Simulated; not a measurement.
# Run report: CaI, frequency calculation

System: CaI, multiplicity 2, SMILES [Ca][I].
Method: PBE/def2-SVP, UKS, core potentials def2-SVP.

The geometry was optimised with PBE/def2-SVP. Figures and captions count atoms from 1; the log counts them from 0 in places.

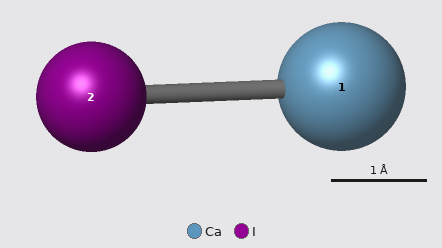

Fig. 1: The structure as given in the input (ball-and-stick view, seen at a tilt; atoms are numbered from 1 in the order of the input). Sticks mark near contacts.

### Input
```yaml
crystal:
  periodic: [false, false, false]
  atoms:
    - {symbol: Ca, position_ang: [-0.000000, 0.000000, 0.054297]}
    - {symbol: I, position_ang: [0.000000, -0.000000, 2.872903]}
basis:
  gaussian:
    orbitals: def2-SVP
magnetization:
  spin_polarized: true
  initial_magnetization: 1
hamiltonian:
  xc: pbe
phonons:
  temperatures: {t_min: 298.15, t_max: 298.15, t_step: 1}
```

Run on 1 thread of Arm Neoverse V1, 24 GiB of memory available, shared host.

Run as:
```bash
dft run molecule.yaml --threads 1 --pin off --max-ram 3480MiB --events-out events.jsonl --progress --plain --runs-dir runs
```

### Log
```
Functional definition: PBE
  name "PBE"
  parameter kappa = 0.804
  parameter beta = 0.06672455060314922
  exchange = pbe_x(kappa = kappa, mu = beta*pi^2/3)
  correlation = pbe_c(beta = beta)
600 factors; their error is unknown
mean field evaluation 1: about -26530.8474 eV, gradient 8.9e0 eV
mean field evaluation 2: about -26528.6484 eV, gradient 1.9e1 eV
mean field evaluation 4: about -26531.5650 eV, gradient 1.1e0 eV
mean field evaluation 8: about -26531.5708 eV, gradient 1.5e-2 eV
mean field evaluation 16: about -26529.6331 eV, gradient 4.1e0 eV
mean field evaluation 32: about -26529.8644 eV, gradient 1.4e0 eV
mean field -26531.57077850 eV, -975.0172423653 hartree, gradient 1.5e-5 eV, S^2 0.750268; 5 other end points of the search recorded, 0 dependent functions left out
the calculation of the forces begins
reference -26531.57082954 eV, -975.0172442411 hartree; 23, 22 occupied and 27, 28 virtual orbitals, 600 factors
these checks for a lower state are left out or cut short: stability, starts, cluster_reference, orbital_swaps, neighbouring_geometries, increment
600 factors; their error is unknown
mean field -26531.57077850 eV, -975.0172423653 hartree, gradient 1.4e-6 eV, S^2 0.750268; 0 other end points of the search recorded, 0 dependent functions left out
the calculation of the forces begins
reference -26531.57082954 eV, -975.0172442411 hartree; 23, 22 occupied and 27, 28 virtual orbitals, 600 factors
these checks for a lower state are left out or cut short: stability, starts, cluster_reference, orbital_swaps, neighbouring_geometries, increment
600 factors; their error is unknown
mean field -26531.57077850 eV, -975.0172423652 hartree, gradient 1.4e-6 eV, S^2 0.750268; 0 other end points of the search recorded, 0 dependent functions left out
the calculation of the forces begins
reference -26531.57082954 eV, -975.0172442411 hartree; 23, 22 occupied and 27, 28 virtual orbitals, 600 factors
these checks for a lower state are left out or cut short: stability, starts, cluster_reference, orbital_swaps, neighbouring_geometries, increment
600 factors; their error is unknown
mean field evaluation 64: about -26531.5708 eV, gradient 2.5e-6 eV
mean field -26531.57077850 eV, -975.0172423653 hartree, gradient 1.4e-6 eV, S^2 0.750268; 0 other end points of the search recorded, 0 dependent functions left out
the calculation of the forces begins
reference -26531.57082954 eV, -975.0172442411 hartree; 23, 22 occupied and 27, 28 virtual orbitals, 600 factors
these checks for a lower state are left out or cut short: stability, starts, cluster_reference, orbital_swaps, neighbouring_geometries, increment
600 factors; their error is unknown
mean field -26531.57077850 eV, -975.0172423653 hartree, gradient 1.4e-6 eV, S^2 0.750268; 0 other end points of the search recorded, 0 dependent functions left out
the calculation of the forces begins
reference -26531.57082954 eV, -975.0172442411 hartree; 23, 22 occupied and 27, 28 virtual orbitals, 600 factors
these checks for a lower state are left out or cut short: stability, starts, cluster_reference, orbital_swaps, neighbouring_geometries, increment
600 factors; their error is unknown
mean field -26531.57075881 eV, -975.0172416418 hartree, gradient 2.3e-6 eV, S^2 0.750268; 0 other end points of the search recorded, 0 dependent functions left out
the calculation of the forces begins
reference -26531.57080987 eV, -975.0172435180 hartree; 23, 22 occupied and 27, 28 virtual orbitals, 600 factors
these checks for a lower state are left out or cut short: stability, starts, cluster_reference, orbital_swaps, neighbouring_geometries, increment
600 factors; their error is unknown
mean field -26531.57075902 eV, -975.0172416495 hartree, gradient 1.1e-6 eV, S^2 0.750268; 0 other end points of the search recorded, 0 dependent functions left out
the calculation of the forces begins
reference -26531.57081006 eV, -975.0172435251 hartree; 23, 22 occupied and 27, 28 virtual orbitals, 600 factors
these checks for a lower state are left out or cut short: stability, starts, cluster_reference, orbital_swaps, neighbouring_geometries, increment
600 factors; their error is unknown
mean field -26531.57077850 eV, -975.0172423652 hartree, gradient 1.4e-6 eV, S^2 0.750268; 0 other end points of the search recorded, 0 dependent functions left out
the calculation of the forces begins
reference -26531.57082954 eV, -975.0172442411 hartree; 23, 22 occupied and 27, 28 virtual orbitals, 600 factors
these checks for a lower state are left out or cut short: stability, starts, cluster_reference, orbital_swaps, neighbouring_geometries, increment
600 factors; their error is unknown
mean field evaluation 96: about -26531.5708 eV, gradient 2.4e-2 eV
mean field -26531.57077850 eV, -975.0172423653 hartree, gradient 1.4e-6 eV, S^2 0.750268; 0 other end points of the search recorded, 0 dependent functions left out
the calculation of the forces begins
reference -26531.57082954 eV, -975.0172442411 hartree; 23, 22 occupied and 27, 28 virtual orbitals, 600 factors
these checks for a lower state are left out or cut short: stability, starts, cluster_reference, orbital_swaps, neighbouring_geometries, increment
600 factors; their error is unknown
mean field -26531.57077850 eV, -975.0172423653 hartree, gradient 1.4e-6 eV, S^2 0.750268; 0 other end points of the search recorded, 0 dependent functions left out
the calculation of the forces begins
reference -26531.57082954 eV, -975.0172442411 hartree; 23, 22 occupied and 27, 28 virtual orbitals, 600 factors
these checks for a lower state are left out or cut short: stability, starts, cluster_reference, orbital_swaps, neighbouring_geometries, increment
600 factors; their error is unknown
mean field -26531.57077850 eV, -975.0172423653 hartree, gradient 1.4e-6 eV, S^2 0.750268; 0 other end points of the search recorded, 0 dependent functions left out
the calculation of the forces begins
reference -26531.57082954 eV, -975.0172442411 hartree; 23, 22 occupied and 27, 28 virtual orbitals, 600 factors
these checks for a lower state are left out or cut short: stability, starts, cluster_reference, orbital_swaps, neighbouring_geometries, increment
600 factors; their error is unknown
mean field -26531.57075902 eV, -975.0172416495 hartree, gradient 1.1e-6 eV, S^2 0.750268; 0 other end points of the search recorded, 0 dependent functions left out
the calculation of the forces begins
reference -26531.57081006 eV, -975.0172435251 hartree; 23, 22 occupied and 27, 28 virtual orbitals, 600 factors
these checks for a lower state are left out or cut short: stability, starts, cluster_reference, orbital_swaps, neighbouring_geometries, increment
600 factors; their error is unknown
mean field evaluation 128: about -26531.5708 eV, gradient 2.3e-6 eV
mean field -26531.57075881 eV, -975.0172416418 hartree, gradient 2.3e-6 eV, S^2 0.750268; 0 other end points of the search recorded, 0 dependent functions left out
the calculation of the forces begins
reference -26531.57080987 eV, -975.0172435180 hartree; 23, 22 occupied and 27, 28 virtual orbitals, 600 factors
Total energy: -26531.57082954 eV, -975.0172442411 hartree
Atom 0 at     0.000000     0.000000     0.054297 Å, force    -0.000000    -0.000000    -0.000020 eV/Å
Atom 1 at     0.000000     0.000000     2.872903 Å, force     0.000000     0.000000     0.000020 eV/Å
Dipole moment:    -0.000000     0.000000    -0.932562 e Å
Vibrations: 236.52 cm⁻¹, zero-point energy 0.014662 eV
```

### Summary

- outcome: converged
- total energy: −975.017244 hartree
- basis functions: 50
- largest force: 0.000 eV/Å
- ⟨S²⟩: 0.750
- zero-point energy: 0.000539 hartree
- dipole moment: 4.48 D
- wavenumbers, lowest and highest: 237 cm⁻¹
- wall time: 21 s
- peak memory: 0.13 GiB
